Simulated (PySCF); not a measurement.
C₂H₁₁NSi₄ (SMILES N#C[SiH2][SiH2]C[SiH2][SiH3])

Input file:

```
{"job": {"kind": "uv", "xc": "CAM-B3LYP", "basis": "def2-SVPD", "nstates": 8, "ntriplets": 3}, "charge": 0, "multiplicity": 1}
N      2.690014     0.528453     1.939279
C      2.573862     0.956720     0.881950
Si     2.327265     1.574383    -0.864019
Si     0.966099     0.063891    -1.970724
C     -0.120199    -0.891131    -0.737442
Si    -1.351192     0.151199     0.286315
Si    -2.668060    -1.214594     1.604525
H      3.702552     1.707966    -1.362441
H      1.796864     2.929013    -0.669711
H      1.771089    -0.899491    -2.741798
H      0.101680     0.749878    -2.942833
H     -0.675595    -1.659397    -1.278100
H      0.530356    -1.426316    -0.042830
H     -2.127387     0.950652    -0.678511
H     -0.552199     1.128983     1.042559
H     -3.762942    -0.481569     2.245914
H     -3.296672    -2.290738     0.827636
H     -1.914294    -1.871585     2.675289
```

Launched as:

```sh
OMP_NUM_THREADS=1 python probes_run.py task.json out
```

Geometry: GFN2-xTB.

These are results of CAM-B3LYP/def2-SVPD, SCF density, gas phase (PySCF), not measurements.

Question: What will maps of the electron density and electron localisation function show?

Answer: C–N (1.15 Å): ρ at the midpoint is about 3.6 e/Å³; the ELF peaks at about 0.85 between the atoms; a short, multiple covalent bond.
C–Si (1.87 Å): the density is about 0.89 e/Å³ at the midpoint; the ELF peaks at about 1 between the atoms (localised, covalent bonding).
Si–Si (2.31 Å): the density is about 0.69 e/Å³ at the midpoint; the ELF peaks at about 1 between the atoms, as expected for a shared electron pair.

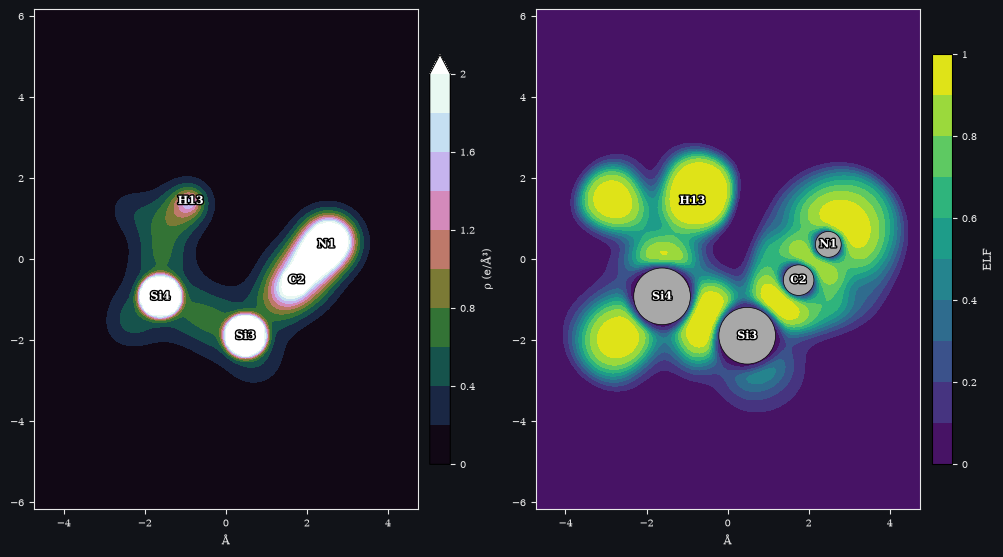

Computed electron density and electron localisation function on the plane of atoms C2, Si3 and Si4, in this order. Grey discs cover the atomic cores in the ELF map. 

The TDDFT CAM-B3LYP/def2-SVPD run behind this (18 atoms in its input) took 2.7 min on one thread of Arm Neoverse N1, with a peak memory of 1.1 GiB. The host was shared with other jobs.
